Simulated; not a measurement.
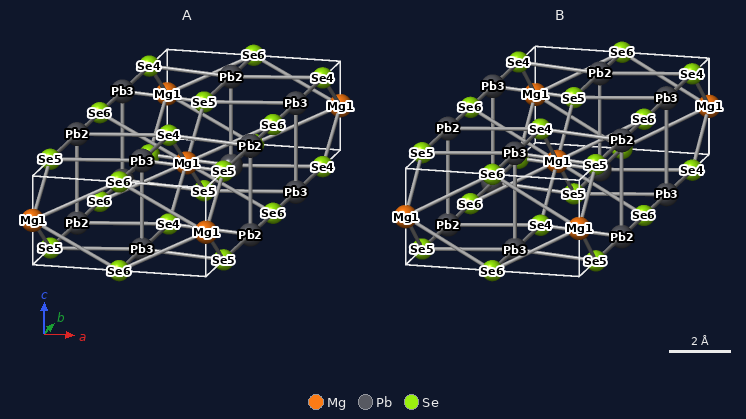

Two geometries of a crystal of MgPb₂Se₃ (built on the SrCu2O3-65 type type), drawn at one scale. One is the start of a relaxation, the other its converged end. The picture is a ball-and-stick view of the conventional cell (2 times the calculation's cell), seen slightly off an axis. Lengths and directions refer to the drawn axes.

Theory: DFT, r2SCAN+rVV10, plane waves, PAW. (plane-wave cutoff 500 eV; k-point mesh 4 × 4 × 8; occupations fermi dirac; smearing width 0.03 eV; no spin polarisation; cell and atoms relaxed; force threshold 0.01 eV/Å; at most 120 steps)

Which of the two is the end point?

Answer. Structure B is the relaxed one. The energy falls by 59.1 meV per atom in 4 accepted moves (6 points after the start). Largest force component: 0.2 eV/Å at the start, 0.0021 eV/Å at the end. Pressure: 3.02 GPa at the start and 0.01 GPa at the end. The line search rejected the trial step at point 3 of the run. At 1 point the geometry stayed and the basis and grid were re-selected for the new cell (energy shift of 0.1 meV per atom at most each time). The largest moves relative to the cell, 0.067 Å, are those of Pb2 and Pb3. Pb3 goes along +b. By element the largest moves are Pb 0.067 Å, Se 0.049 Å. Mg stays in place. The drawn cell changes as follows: a 5.906 → 5.916 Å (+0.2 %), b 17.017 → 16.419 Å (−3.5 %), c 3.018 → 3.274 Å (+8.5 %); the volume changes by +4.9 %. Near-neighbour distances that change, for instance: Pb2–Pb2 3.018 → 3.274 Å, Pb2–Se5 3.397 → 3.259 Å, Mg1–Se6 3.316 → 3.381 Å, Pb2–Se6 2.873 → 2.840 Å. Among the angles between lasting bonds that change: Se4–Mg1–Se4 68.0° → 75.6°, Mg1–Se4–Mg1 68.0° → 75.6°, Se4–Mg1–Se5 112.0° → 104.4°. The space group stays Cmmm (No. 65). Cost: 2 min on 2 threads of Intel(R) Xeon(R) 6975P-C (Granite Rapids), on a shared host, peak memory 1.3 GiB.
